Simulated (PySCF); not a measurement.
# From one method to the next for BiP

What do other methods print for BiP?

Method: method and basis as typed in the scripts; program: PySCF 2.14.0.

4 further runs of the same task are left out: 2 for a known fault of the program, 2 that didn't finish.

## (1) The system as given

BiP: 2 atoms, charge 0, spin multiplicity 1.

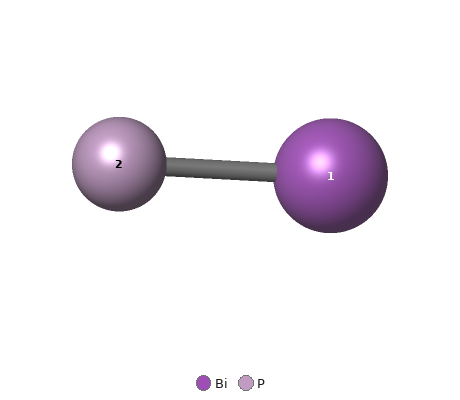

Start geometry, drawn with bismuth purple, phosphorus pink; atoms are numbered from 1 in the order of the file.

## (2) The base run

File input.py:

```python
from pyscf import gto, scf, mp

mol = gto.M(
    atom='Bi 0 0 0; P 0 0 2.272',
    basis='crenbl',
    ecp={'Bi': 'crenbl', 'P': 'crenbl'},
    charge=0,
    spin=0,
    verbose=4,
)
mf = scf.RHF(mol)
mf.kernel()
mp.MP2(mf).kernel()
mf.dip_moment()
print('orbital energies (hartree):', mf.mo_energy[..., max(0, mol.nelec[1]-3):mol.nelec[0]+3].round(4))
```

Run with:

```bash
> python input.py
```

Output:

```text
PySCF version 2.14.0

[INPUT] verbose = 4
[INPUT] num. atoms = 2
[INPUT] num. electrons = 20
[INPUT] charge = 0
[INPUT] spin (= nelec alpha-beta = 2S) = 0
[INPUT] symmetry False subgroup None
[INPUT] Mole.unit = angstrom
[INPUT] Symbol           X                Y                Z      unit          X                Y                Z       unit  Magmom
[INPUT]  1 Bi     0.000000000000   0.000000000000   0.000000000000 AA    0.000000000000   0.000000000000   0.000000000000 Bohr   0.0
[INPUT]  2 P      0.000000000000   0.000000000000   2.272000000000 AA    0.000000000000   0.000000000000   4.293457755012 Bohr   0.0

nuclear repulsion = 17.4684378604754
number of shells = 18
number of NR pGTOs = 48
number of NR cGTOs = 48
basis = crenbl
ecp = {'Bi': 'crenbl', 'P': 'crenbl'}

******** <class 'pyscf.scf.hf.RHF'> ********
method = RHF
initial guess = minao
damping factor = 0
level_shift factor = 0
DIIS = <class 'pyscf.scf.diis.CDIIS'>
diis_start_cycle = 1
diis_space = 8
diis_damp = 0
SCF conv_tol = 1e-09
SCF conv_tol_grad = None
SCF max_cycles = 50
direct_scf = True
direct_scf_tol = 1e-13
Set gradient conv threshold to 3.16228e-05
Initial guess from minao.
init E= -62.2781119007512
  HOMO = -0.614635358943147  LUMO = -0.413632834005209  gap/eV = 5.46956
cycle= 1 E= -75.8084172564225  delta_E= -13.5  |g|=  1.8  |ddm|= 3.92
  HOMO = -0.221219249487877  LUMO = 0.0510844520984029  gap/eV = 7.40976
cycle= 2 E= -75.7443508966788  delta_E= 0.0641  |g|= 1.62  |ddm|=  4.7
  HOMO = -0.235763728415095  LUMO = 0.00367823214765236  gap/eV = 6.51555
cycle= 3 E= -76.7087077992809  delta_E= -0.964  |g|= 0.298  |ddm|= 2.75
  HOMO = -0.315092187746304  LUMO = -0.0134891939572476  gap/eV = 8.20704
cycle= 4 E= -76.7447264592127  delta_E= -0.036  |g|= 0.108  |ddm|= 0.508
  HOMO = -0.319347195157787  LUMO = -0.00148042059650373  gap/eV = 8.64960
cycle= 5 E= -76.7494991220722  delta_E= -0.00477  |g|= 0.0174  |ddm|= 0.161
  HOMO = -0.316325870396692  LUMO = -0.000769219347983415  gap/eV = 8.58673
cycle= 6 E= -76.7497093438932  delta_E= -0.00021  |g|= 0.00374  |ddm|= 0.0481
  HOMO = -0.316590617200713  LUMO = -0.000900117256147178  gap/eV = 8.59038
cycle= 7 E= -76.7497294687345  delta_E= -2.01e-05  |g|= 0.00221  |ddm|= 0.0148
  HOMO = -0.316612778178164  LUMO = -0.000866689045490122  gap/eV = 8.59189
cycle= 8 E= -76.749735323469  delta_E= -5.85e-06  |g|= 0.000499  |ddm|= 0.0117
  HOMO = -0.316566030568194  LUMO = -0.000854496661768839  gap/eV = 8.59095
cycle= 9 E= -76.7497355878435  delta_E= -2.64e-07  |g|= 5.18e-05  |ddm|= 0.00291
  HOMO = -0.316570414143657  LUMO = -0.00086436598248321  gap/eV = 8.59080
cycle= 10 E= -76.749735589505  delta_E= -1.66e-09  |g|= 5.86e-06  |ddm|= 0.000261
  HOMO = -0.316568450518268  LUMO = -0.000863775381091449  gap/eV = 8.59076
cycle= 11 E= -76.7497355895231  delta_E= -1.81e-11  |g|= 9.43e-07  |ddm|= 1.37e-05
  HOMO = -0.316568469599467  LUMO = -0.000863738535275082  gap/eV = 8.59076
Extra cycle  E= -76.7497355895238  delta_E= -6.54e-13  |g|= 4.21e-07  |ddm|= 2.9e-06
converged SCF energy = -76.7497355895238

******** <class 'pyscf.mp.mp2.RMP2'> ********
nocc = 10, nmo = 48
E(RMP2) = -77.050911229655  E_corr = -0.301175640131225
E(SCS-RMP2) = -77.0339649561015  E_corr = -0.284229366577732
E_corr(same-spin) = -0.0890554633612356
E_corr(oppo-spin) = -0.212120176769989
Dipole moment(X, Y, Z, Debye): -0.00000,  0.00000, -2.55206
orbital energies (hartree): [-0.3522 -0.3166 -0.3166 -0.0009 -0.0009  0.1259]
```

Wall time 1 s (1 thread, shared host).

Base result: E(SCF) = -76.749736 Eh, 11 cycles, E(MP2) − E(SCF) = -0.30118 Eh, μ = 2.55 D (of the SCF density).

The bond length is a typed value, not an optimised one.

## (3) Gradient

Edit 1 changes step after the SCF: mp2 → gradient.

Changes to input.py since step 2:

```diff
@@ -1,2 +1,2 @@
-from pyscf import gto, scf, mp
+from pyscf import gto, scf
 
@@ -12,3 +12,3 @@
 mf.kernel()
-mp.MP2(mf).kernel()
+mf.nuc_grad_method().kernel()
 mf.dip_moment()
```

Run with:

```bash
> python input.py
```

Output:

```text
[... 36 set-up lines left out, the same as in an earlier log ...]
init E= -62.2781119007512
  HOMO = -0.614635358943147  LUMO = -0.413632834005209  gap/eV = 5.46956
cycle= 1 E= -75.8084172564225  delta_E= -13.5  |g|=  1.8  |ddm|= 3.92
  HOMO = -0.221219249487877  LUMO = 0.0510844520984029  gap/eV = 7.40976
cycle= 2 E= -75.7443508966788  delta_E= 0.0641  |g|= 1.62  |ddm|=  4.7
  HOMO = -0.235763728415095  LUMO = 0.00367823214765236  gap/eV = 6.51555
cycle= 3 E= -76.7087077992809  delta_E= -0.964  |g|= 0.298  |ddm|= 2.75
  HOMO = -0.315092187746304  LUMO = -0.0134891939572476  gap/eV = 8.20704
cycle= 4 E= -76.7447264592127  delta_E= -0.036  |g|= 0.108  |ddm|= 0.508
  HOMO = -0.319347195157787  LUMO = -0.00148042059650373  gap/eV = 8.64960
cycle= 5 E= -76.7494991220722  delta_E= -0.00477  |g|= 0.0174  |ddm|= 0.161
  HOMO = -0.316325870396692  LUMO = -0.000769219347983415  gap/eV = 8.58673
cycle= 6 E= -76.7497093438932  delta_E= -0.00021  |g|= 0.00374  |ddm|= 0.0481
  HOMO = -0.316590617200713  LUMO = -0.000900117256147178  gap/eV = 8.59038
cycle= 7 E= -76.7497294687345  delta_E= -2.01e-05  |g|= 0.00221  |ddm|= 0.0148
  HOMO = -0.316612778178164  LUMO = -0.000866689045490122  gap/eV = 8.59189
cycle= 8 E= -76.749735323469  delta_E= -5.85e-06  |g|= 0.000499  |ddm|= 0.0117
  HOMO = -0.316566030568194  LUMO = -0.000854496661768839  gap/eV = 8.59095
cycle= 9 E= -76.7497355878435  delta_E= -2.64e-07  |g|= 5.18e-05  |ddm|= 0.00291
  HOMO = -0.316570414143657  LUMO = -0.00086436598248321  gap/eV = 8.59080
cycle= 10 E= -76.749735589505  delta_E= -1.66e-09  |g|= 5.86e-06  |ddm|= 0.000261
  HOMO = -0.316568450518268  LUMO = -0.000863775381091449  gap/eV = 8.59076
cycle= 11 E= -76.7497355895231  delta_E= -1.81e-11  |g|= 9.43e-07  |ddm|= 1.37e-05
  HOMO = -0.316568469599467  LUMO = -0.000863738535275082  gap/eV = 8.59076
Extra cycle  E= -76.7497355895238  delta_E= -6.54e-13  |g|= 4.21e-07  |ddm|= 2.9e-06
converged SCF energy = -76.7497355895238

******** <class 'pyscf.grad.rhf.Gradients'> for <class 'pyscf.scf.hf.RHF'> ********
unit = Eh/Bohr
--------------- RHF gradients ---------------
         x                y                z
0 Bi    -0.0000000000     0.0000000000     0.0165795234
1 P     0.0000000000    -0.0000000000    -0.0165795234
----------------------------------------------
Dipole moment(X, Y, Z, Debye): -0.00000,  0.00000, -2.55206
orbital energies (hartree): [-0.3522 -0.3166 -0.3166 -0.0009 -0.0009  0.1259]
```

Run time: 1.6 s. Hardware: 1 thread, shared host.

Result: E(SCF) = -76.749736 Eh (no change), 11 cycles, μ = 2.55 D, gradient on the second atom -0.0166 Eh/bohr.

## (4) Geometry optimisation

Edit 2 changes step after the SCF: mp2 → optimize.

File input.py:

```python
from pyscf import gto, scf
from pyscf.geomopt.geometric_solver import optimize

mol = gto.M(
    atom='Bi 0 0 0; P 0 0 2.272',
    basis='crenbl',
    ecp={'Bi': 'crenbl', 'P': 'crenbl'},
    charge=0,
    spin=0,
    verbose=4,
)
mf = scf.RHF(mol)
mf.kernel()
mol_eq = optimize(mf, maxsteps=30)
print('optimised geometry (angstrom)')
print(mol_eq.tostring('raw'))
print('orbital energies (hartree):', mf.mo_energy[..., max(0, mol.nelec[1]-3):mol.nelec[0]+3].round(4))
```

Run with:

```bash
> python input.py
```

Output:

```text
[... 36 set-up lines left out, the same as in an earlier log ...]
init E= -62.2781119007512
  HOMO = -0.614635358943147  LUMO = -0.413632834005209  gap/eV = 5.46956
cycle= 1 E= -75.8084172564225  delta_E= -13.5  |g|=  1.8  |ddm|= 3.92
  HOMO = -0.221219249487877  LUMO = 0.0510844520984029  gap/eV = 7.40976
cycle= 2 E= -75.7443508966788  delta_E= 0.0641  |g|= 1.62  |ddm|=  4.7
  HOMO = -0.235763728415095  LUMO = 0.00367823214765236  gap/eV = 6.51555
cycle= 3 E= -76.7087077992809  delta_E= -0.964  |g|= 0.298  |ddm|= 2.75
  HOMO = -0.315092187746304  LUMO = -0.0134891939572476  gap/eV = 8.20704
cycle= 4 E= -76.7447264592127  delta_E= -0.036  |g|= 0.108  |ddm|= 0.508
  HOMO = -0.319347195157787  LUMO = -0.00148042059650373  gap/eV = 8.64960
cycle= 5 E= -76.7494991220722  delta_E= -0.00477  |g|= 0.0174  |ddm|= 0.161
  HOMO = -0.316325870396692  LUMO = -0.000769219347983415  gap/eV = 8.58673
cycle= 6 E= -76.7497093438932  delta_E= -0.00021  |g|= 0.00374  |ddm|= 0.0481
  HOMO = -0.316590617200713  LUMO = -0.000900117256147178  gap/eV = 8.59038
cycle= 7 E= -76.7497294687345  delta_E= -2.01e-05  |g|= 0.00221  |ddm|= 0.0148
  HOMO = -0.316612778178164  LUMO = -0.000866689045490122  gap/eV = 8.59189
cycle= 8 E= -76.749735323469  delta_E= -5.85e-06  |g|= 0.000499  |ddm|= 0.0117
  HOMO = -0.316566030568194  LUMO = -0.000854496661768839  gap/eV = 8.59095
cycle= 9 E= -76.7497355878435  delta_E= -2.64e-07  |g|= 5.18e-05  |ddm|= 0.00291
  HOMO = -0.316570414143657  LUMO = -0.00086436598248321  gap/eV = 8.59080
cycle= 10 E= -76.749735589505  delta_E= -1.66e-09  |g|= 5.86e-06  |ddm|= 0.000261
  HOMO = -0.316568450518268  LUMO = -0.000863775381091449  gap/eV = 8.59076
cycle= 11 E= -76.7497355895231  delta_E= -1.81e-11  |g|= 9.43e-07  |ddm|= 1.37e-05
  HOMO = -0.316568469599467  LUMO = -0.000863738535275082  gap/eV = 8.59076
Extra cycle  E= -76.7497355895238  delta_E= -6.54e-13  |g|= 4.21e-07  |ddm|= 2.9e-06
converged SCF energy = -76.7497355895238
Create scanner for <class 'pyscf.grad.rhf.Gradients'>
Create scanner for <class 'pyscf.scf.hf.RHF'>
input.py

Current date and time:

#|     Arguments passed to driver run_optimizer():      |#
logIni                    <dir>
maxiter                   30
----------------------------------------------------------
Custom engine selected.
Bonds will be generated from interatomic distances less than 1.20 times sum of covalent radii
6 internal coordinates being used (instead of 6 Cartesians)
Internal coordinate system (atoms numbered from 1):
Distance 1-2
Translation-X 1-2
Translation-Y 1-2
Translation-Z 1-2
Rotation-A 1-2
Rotation-B 1-2
Rotation-C 1-2
> ===== Optimization Info: ====
> Job type: Energy minimization
> Maximum number of optimization cycles: 30
> Initial / maximum trust radius (Angstrom): 0.100 / 0.300
> Convergence Criteria:
> Will converge when all 5 criteria are reached:
>  |Delta-E| < 1.00e-06
>  RMS-Grad  < 3.00e-04
>  Max-Grad  < 4.50e-04
>  RMS-Disp  < 1.20e-03
>  Max-Disp  < 1.80e-03
> === End Optimization Info ===

Geometry optimization cycle 1
Cartesian coordinates (Angstrom)
 Atom        New coordinates             dX        dY        dZ
  Bi   0.000000   0.000000   0.000000    0.000000  0.000000  0.000000
   P   0.000000   0.000000   2.272000    0.000000  0.000000  0.000000

WARN: Mole.unit (angstrom) is changed to Bohr

New geometry
   1 Bi     0.000000000000   0.000000000000   0.000000000000 AA    0.000000000000   0.000000000000   0.000000000000 Bohr
   2 P      0.000000000000   0.000000000000   2.272000000000 AA    0.000000000000   0.000000000000   4.293457755012 Bohr

******** <class 'pyscf.scf.hf.RHF_Scanner'> ********
method = RHF_Scanner
initial guess = minao
damping factor = 0
level_shift factor = 0
DIIS = <class 'pyscf.scf.diis.CDIIS'>
diis_start_cycle = 1
diis_space = 8
diis_damp = 0
SCF conv_tol = 1e-09
SCF conv_tol_grad = None
SCF max_cycles = 50
direct_scf = True
direct_scf_tol = 1e-13
Set gradient conv threshold to 3.16228e-05
init E= -76.7497355895238
  HOMO = -0.316568494879807  LUMO = -0.000863743180703994  gap/eV = 8.59076
cycle= 1 E= -76.749735589524  delta_E= -2.56e-13  |g|= 3.85e-07  |ddm|= 1.32e-06
  HOMO = -0.316568451278433  LUMO = -0.000863738883411825  gap/eV = 8.59076
Extra cycle  E= -76.7497355895238  delta_E= 1.99e-13  |g|= 4.53e-07  |ddm|= 1.18e-06
converged SCF energy = -76.7497355895238

******** <class 'pyscf.grad.rhf.Gradients_Scanner'> for <class 'pyscf.scf.hf.RHF_Scanner'> ********
unit = Eh/Bohr
--------------- RHF_Scanner gradients ---------------
         x                y                z
0 Bi    -0.0000000000     0.0000000000     0.0165794934
1 P     0.0000000000    -0.0000000000    -0.0165794934
----------------------------------------------
cycle 1: E = -76.7497355895  dE = -76.7497  norm(grad) = 0.0234469
Step    0 : Gradient = 1.658e-02/1.658e-02 (rms/max) Energy = -76.7497355895
Hessian Eigenvalues: 5.00000e-02 5.00000e-02 5.00000e-02 ... 5.00000e-02 5.00000e-02 1.57323e-01

Geometry optimization cycle 2
Cartesian coordinates (Angstrom)
 Atom        New coordinates             dX        dY        dZ
  Bi   0.000000  -0.000000  -0.027884    0.000000 -0.000000 -0.027884
   P  -0.000000   0.000000   2.299884   -0.000000  0.000000  0.027884
New geometry
   1 Bi     0.000000000000  -0.000000000000  -0.027883761861 AA    0.000000000000  -0.000000000000  -0.052692673239 Bohr
   2 P     -0.000000000000   0.000000000000   2.299883761860 AA   -0.000000000000   0.000000000000   4.346150428251 Bohr

******** <class 'pyscf.scf.hf.RHF_Scanner'> ********
method = RHF_Scanner
initial guess = minao
damping factor = 0
level_shift factor = 0
DIIS = <class 'pyscf.scf.diis.CDIIS'>
diis_start_cycle = 1
diis_space = 8
diis_damp = 0
SCF conv_tol = 1e-09
SCF conv_tol_grad = None
SCF max_cycles = 50
direct_scf = True
direct_scf_tol = 1e-13
Set gradient conv threshold to 3.16228e-05
init E= -76.723775754618
  HOMO = -0.320249635431181  LUMO = -0.0156016316675034  gap/eV = 8.28989
cycle= 1 E= -76.7497792786708  delta_E= -0.026  |g|= 0.0217  |ddm|= 0.0792
  HOMO = -0.308393975526757  LUMO = -0.00429020229809078  gap/eV = 8.27509
cycle= 2 E= -76.749823727442  delta_E= -4.44e-05  |g|= 0.0185  |ddm|= 0.0446
  HOMO = -0.310709315486154  LUMO = -0.00543147592152954  gap/eV = 8.30703
cycle= 3 E= -76.7499467485304  delta_E= -0.000123  |g|= 0.00458  |ddm|= 0.0283
  HOMO = -0.311032102095618  LUMO = -0.00581782643044434  gap/eV = 8.30530
cycle= 4 E= -76.7499555454817  delta_E= -8.8e-06  |g|= 0.000878  |ddm|= 0.00685
  HOMO = -0.311107375588615  LUMO = -0.00589237726773373  gap/eV = 8.30532
cycle= 5 E= -76.7499560561118  delta_E= -5.11e-07  |g|= 0.000387  |ddm|= 0.00316
  HOMO = -0.311102282891558  LUMO = -0.00588726055949961  gap/eV = 8.30532
cycle= 6 E= -76.7499562025278  delta_E= -1.46e-07  |g|= 0.00013  |ddm|= 0.00177
  HOMO = -0.31109246141463  LUMO = -0.00587742709726238  gap/eV = 8.30532
cycle= 7 E= -76.7499562308532  delta_E= -2.83e-08  |g|= 4.39e-05  |ddm|= 0.000749
  HOMO = -0.311096578221632  LUMO = -0.00588008695073793  gap/eV = 8.30536
cycle= 8 E= -76.7499562336514  delta_E= -2.8e-09  |g|= 4.67e-06  |ddm|= 0.00026
  HOMO = -0.311096373615908  LUMO = -0.00588015875116013  gap/eV = 8.30536
cycle= 9 E= -76.7499562336745  delta_E= -2.31e-11  |g|= 3.87e-07  |ddm|= 1.97e-05
  HOMO = -0.311096396676073  LUMO = -0.0058802150507076  gap/eV = 8.30536
Extra cycle  E= -76.7499562336746  delta_E= -7.11e-14  |g|= 1.3e-07  |ddm|= 1.08e-06
converged SCF energy = -76.7499562336746

******** <class 'pyscf.grad.rhf.Gradients_Scanner'> for <class 'pyscf.scf.hf.RHF_Scanner'> ********
unit = Eh/Bohr
--------------- RHF_Scanner gradients ---------------
         x                y                z
0 Bi     0.0000000000    -0.0000000000    -0.0114476557
1 P    -0.0000000000     0.0000000000     0.0114476557
----------------------------------------------
cycle 2: E = -76.7499562337  dE = -0.000220644  norm(grad) = 0.0161894
Step    1 : Displace = 2.788e-02/2.788e-02 (rms/max) Trust = 1.000e-01 (=) Grad = 1.145e-02/1.145e-02 (rms/max) E (change) = -76.7499562337 (-2.206e-04) Quality = 0.253
Hessian Eigenvalues: 5.00000e-02 5.00000e-02 5.00000e-02 ... 5.00000e-02 5.00000e-02 2.65949e-01

Geometry optimization cycle 3
Cartesian coordinates (Angstrom)
 Atom        New coordinates             dX        dY        dZ
  Bi   0.000000  -0.000000  -0.016495   -0.000000  0.000000  0.011389
   P  -0.000000   0.000000   2.288495    0.000000 -0.000000 -0.011389
New geometry
   1 Bi     0.000000000000  -0.000000000000  -0.016494672518 AA    0.000000000000  -0.000000000000  -0.031170413573 Bohr
   2 P     -0.000000000000   0.000000000000   2.288494672517 AA   -0.000000000000   0.000000000000   4.324628168584 Bohr

******** <class 'pyscf.scf.hf.RHF_Scanner'> ********
method = RHF_Scanner
initial guess = minao
damping factor = 0
level_shift factor = 0
DIIS = <class 'pyscf.scf.diis.CDIIS'>
diis_start_cycle = 1
diis_space = 8
diis_damp = 0
SCF conv_tol = 1e-09
SCF conv_tol_grad = None
SCF max_cycles = 50
direct_scf = True
direct_scf_tol = 1e-13
Set gradient conv threshold to 3.16228e-05
init E= -76.7608554429691
  HOMO = -0.309490737790718  LUMO = 0.000178367115310919  gap/eV = 8.42653
cycle= 1 E= -76.750191547537  delta_E= 0.0107  |g|= 0.00884  |ddm|= 0.0315
  HOMO = -0.314405913383012  LUMO = -0.00451731517649681  gap/eV = 8.43250
cycle= 2 E= -76.7502009262539  delta_E= -9.38e-06  |g|= 0.00718  |ddm|= 0.018
  HOMO = -0.313443968811321  LUMO = -0.00403327562511136  gap/eV = 8.41949
cycle= 3 E= -76.750218973125  delta_E= -1.8e-05  |g|= 0.00184  |ddm|= 0.0111
  HOMO = -0.313320974725987  LUMO = -0.00387967085340448  gap/eV = 8.42033
cycle= 4 E= -76.7502203840967  delta_E= -1.41e-06  |g|= 0.000357  |ddm|= 0.00278
  HOMO = -0.313290077182033  LUMO = -0.00384759263498427  gap/eV = 8.42036
cycle= 5 E= -76.7502204628119  delta_E= -7.87e-08  |g|= 0.000147  |ddm|= 0.00127
  HOMO = -0.313291752618815  LUMO = -0.00384940824032136  gap/eV = 8.42036
cycle= 6 E= -76.7502204829266  delta_E= -2.01e-08  |g|= 4.82e-05  |ddm|= 0.000683
  HOMO = -0.313295588791846  LUMO = -0.00385335146188071  gap/eV = 8.42035
cycle= 7 E= -76.7502204866374  delta_E= -3.71e-09  |g|= 1.73e-05  |ddm|= 0.000272
  HOMO = -0.313294080688436  LUMO = -0.00385239329196297  gap/eV = 8.42034
cycle= 8 E= -76.7502204870573  delta_E= -4.2e-10  |g|= 1.81e-06  |ddm|= 0.000103
  HOMO = -0.313294229755527  LUMO = -0.00385240395688832  gap/eV = 8.42034
Extra cycle  E= -76.7502204870597  delta_E= -2.42e-12  |g|= 1.23e-06  |ddm|= 5.69e-06
converged SCF energy = -76.7502204870597

******** <class 'pyscf.grad.rhf.Gradients_Scanner'> for <class 'pyscf.scf.hf.RHF_Scanner'> ********
unit = Eh/Bohr
--------------- RHF_Scanner gradients ---------------
         x                y                z
0 Bi     0.0000000000     0.0000000000    -0.0006808149
1 P    -0.0000000000    -0.0000000000     0.0006808149
----------------------------------------------
cycle 3: E = -76.7502204871  dE = -0.000264253  norm(grad) = 0.000962818
Step    2 : Displace = 1.139e-02/1.139e-02 (rms/max) Trust = 1.000e-01 (=) Grad = 6.808e-04/6.808e-04 (rms/max) E (change) = -76.7502204871 (-2.643e-04) Quality = 1.073
Hessian Eigenvalues: 5.00000e-02 5.00000e-02 5.00000e-02 ... 5.00000e-02 5.00000e-02 2.50133e-01

Geometry optimization cycle 4
Cartesian coordinates (Angstrom)
 Atom        New coordinates             dX        dY        dZ
  Bi   0.000000  -0.000000  -0.015775   -0.000000 -0.000000  0.000720
   P  -0.000000   0.000000   2.287775    0.000000  0.000000 -0.000720
New geometry
   1 Bi     0.000000000000  -0.000000000000  -0.015774511211 AA    0.000000000000  -0.000000000000  -0.029809505938 Bohr
   2 P     -0.000000000000   0.000000000000   2.287774511211 AA   -0.000000000000   0.000000000000   4.323267260949 Bohr

******** <class 'pyscf.scf.hf.RHF_Scanner'> ********
method = RHF_Scanner
initial guess = minao
damping factor = 0
level_shift factor = 0
DIIS = <class 'pyscf.scf.diis.CDIIS'>
diis_start_cycle = 1
diis_space = 8
diis_damp = 0
SCF conv_tol = 1e-09
SCF conv_tol_grad = None
SCF max_cycles = 50
direct_scf = True
direct_scf_tol = 1e-13
Set gradient conv threshold to 3.16228e-05
init E= -76.7508981609927
  HOMO = -0.313196044034548  LUMO = -0.00347002842080571  gap/eV = 8.42807
cycle= 1 E= -76.7502212563197  delta_E= 0.000677  |g|= 0.000561  |ddm|= 0.00202
  HOMO = -0.313505176664762  LUMO = -0.00376490427068053  gap/eV = 8.42846
cycle= 2 E= -76.7502212931887  delta_E= -3.69e-08  |g|= 0.000459  |ddm|= 0.00115
  HOMO = -0.313444401080555  LUMO = -0.00373456035680397  gap/eV = 8.42763
cycle= 3 E= -76.7502213670765  delta_E= -7.39e-08  |g|= 0.000116  |ddm|= 0.000708
  HOMO = -0.313436489008003  LUMO = -0.00372479018654079  gap/eV = 8.42768
cycle= 4 E= -76.7502213726527  delta_E= -5.58e-09  |g|= 2.28e-05  |ddm|= 0.000175
  HOMO = -0.313434565314494  LUMO = -0.00372281392994459  gap/eV = 8.42769
cycle= 5 E= -76.75022137298  delta_E= -3.27e-10  |g|= 9.53e-06  |ddm|= 8.18e-05
  HOMO = -0.313434411294119  LUMO = -0.0037230134493841  gap/eV = 8.42768
Extra cycle  E= -76.7502213730316  delta_E= -5.16e-11  |g|= 6.93e-06  |ddm|= 3.8e-05
converged SCF energy = -76.7502213730316

******** <class 'pyscf.grad.rhf.Gradients_Scanner'> for <class 'pyscf.scf.hf.RHF_Scanner'> ********
unit = Eh/Bohr
--------------- RHF_Scanner gradients ---------------
         x                y                z
0 Bi    -0.0000000000    -0.0000000000     0.0000304380
1 P     0.0000000000     0.0000000000    -0.0000304380
----------------------------------------------
cycle 4: E = -76.750221373  dE = -8.85972e-07  norm(grad) = 4.30459e-05
Step    3 : Displace = 7.202e-04/7.202e-04 (rms/max) Trust = 1.414e-01 (+) Grad = 3.044e-05/3.044e-05 (rms/max) E (change) = -76.7502213730 (-8.860e-07) Quality = 0.956
Hessian Eigenvalues: 5.00000e-02 5.00000e-02 5.00000e-02 ... 5.00000e-02 5.00000e-02 2.50133e-01
Converged! =D

    #| If this code has benefited your research, please support us by citing: |#
    #| Wang, L.-P.; Song, C.C. (2016) "Geometry optimization made simple with |#
    #| translation and rotation coordinates", J. Chem, Phys. 144, 214108.     |#
    #|                                     |#
optimised geometry (angstrom)
Bi          0.00000000       -0.00000000       -0.01577451
P          -0.00000000        0.00000000        2.28777451
orbital energies (hartree): [-0.3522 -0.3166 -0.3166 -0.0009 -0.0009  0.1259]
```

It took 3.8 s on 1 thread, shared host.

Outcome: at the starting geometry E(SCF) = -76.749736 Eh (no change), 11 cycles, optimised bond 2.304 Å in 4 steps; the optimisation lowers the energy by 0.013 eV.

Along the way:

```csv
step,energy from step 1 (hartree)
1,0.000000
2,-0.000221
3,-0.000485
4,-0.000486
```

The bond:

```csv
bond,before (Å),after (Å),change (Å)
Bi1–P2,2.272,2.304,+0.032
```

[end of part 1 of 2]
